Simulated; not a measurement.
Atomic calculation, with input and output: Tl (charge +3.5)

Tl with charge +3.5 in the configuration [Xe] 4f14 5d9.5 (5d: 5 up, 4.5 down). Computed at this level: scalar-relativistic Kohn-Sham, r2SCAN, spin-polarised, spherical densities, finite nucleus (the in-house radial solver).

### The input
```
Z 81
configuration [Xe] 4f14 5d5 5d4.5
relativity scalar-relativistic
functional r2scan,r2scan
spin polarised
nucleus finite rms 5.4759 fm
c 137.035999084
```

Energies in input and log are in hartree, lengths in bohr (the nuclear radius in fm).

Hardware: 1 CPU thread, shared host.

### Output
```
1s      1   1.0000       -3150.33049789
2s      1   1.0000        -563.15645423
2p      1   3.0000        -484.57460046
3s      1   1.0000        -135.90386312
3p      1   3.0000        -113.18791787
3d      1   5.0000         -89.57557964
4s      1   1.0000         -31.66205559
4p      1   3.0000         -24.18354214
4d      1   5.0000         -15.36391056
4f      1   7.0000          -5.62333327
5s      1   1.0000          -6.29060951
5p      1   3.0000          -4.24982323
5d      1   5.0000          -1.92517830
1s      2   1.0000       -3150.33055974
2s      2   1.0000        -563.15377097
2p      2   3.0000        -484.57246848
3s      2   1.0000        -135.90343497
3p      2   3.0000        -113.18727591
3d      2   5.0000         -89.57391253
4s      2   1.0000         -31.65993459
4p      2   3.0000         -24.18176886
4d      2   5.0000         -15.36179252
4f      2   7.0000          -5.62044231
5s      2   1.0000          -6.27710297
5p      2   3.0000          -4.23343105
5d      2   4.5000          -1.90754279
Etot -20240.117274743494
Ekin 22784.335187407392
Encl -50359.332893700346
Eh 7712.716068046784
Exc -377.83563649732685
err 1.8968340794276742e-06
it 11
```

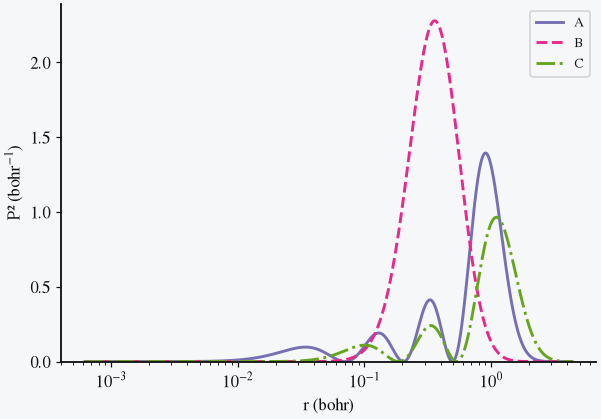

*The radial probability densities P² of 4f up, 5d up and 5p up.*

A is 5p up; B is 4f up; C is 5d up. 4f up: outer maximum at 0.359 bohr, ⟨r⟩ = 0.468 bohr, 0 nodes, eigenvalue −153.0 eV; 5p up: outer maximum at 0.905 bohr, ⟨r⟩ = 1.01 bohr, 3 nodes, eigenvalue −115.6 eV; 5d up: outer maximum at 1.10 bohr, ⟨r⟩ = 1.31 bohr, 2 nodes, eigenvalue −52.4 eV.

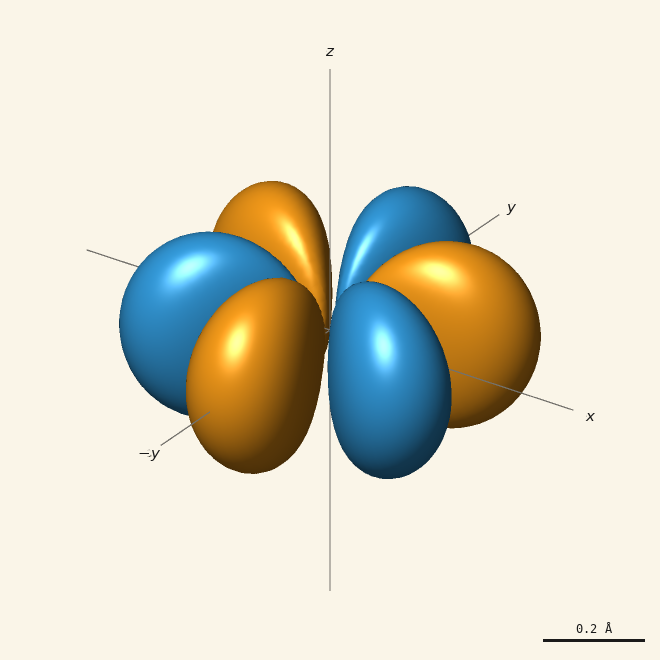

*One occupied orbital of down spin is shown. The surface of constant |ψ| that holds about 85 % of the electron is drawn, orange where ψ is positive and blue where it is negative. The radial function comes from the spherical calculation and is multiplied by a real spherical harmonic; the overall sign is chosen so that the largest lobe of P(r) is positive; at the scalar-relativistic level it is the large component.*

It is 4f(y(3x²−y²)) of down spin. It has three nodal planes that hold the z axis and no radial node. The maximum of P² lies at 0.359 bohr, ⟨r⟩ = 0.467 bohr, 90 % of the charge lies within 0.744 bohr, and the eigenvalue is −152.9 eV, with 7 electrons in the shell for this spin.

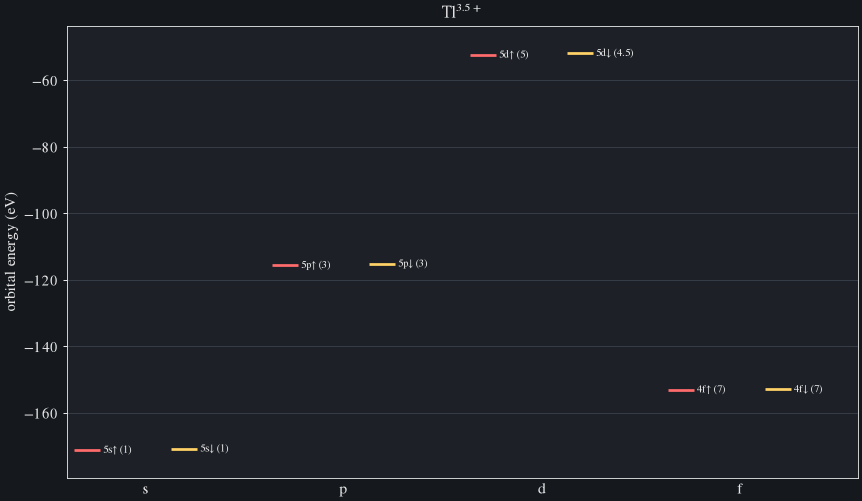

*The outer levels are drawn by angular momentum (occupations in brackets, up spins at the left of each column and down spins at the right).*

The highest occupied level is 5d down at −51.9 eV. The highest 6 occupied levels, from the top down, are 5d down (−51.9 eV), 5d up (−52.4 eV), 5p down (−115.2 eV), 5p up (−115.6 eV), 4f down (−152.9 eV), 4f up (−153.0 eV). The largest exchange splitting (down less up) among the shells drawn in both spins is that of 5d, 0.480 eV.

### Results in brief

- outcome: converged
- total energy: −20240.1173 hartree
- kinetic energy: 22784.3352 hartree
- electron–nucleus energy: −50359.3329 hartree
- Hartree energy: 7712.7161 hartree
- exchange–correlation energy: −377.835636 hartree
- radius at density 0.001 e/bohr³: 3.10 bohr
- SCF iterations: 11

Cost: the run behind this took 0.25 s on one thread (processor not recorded).
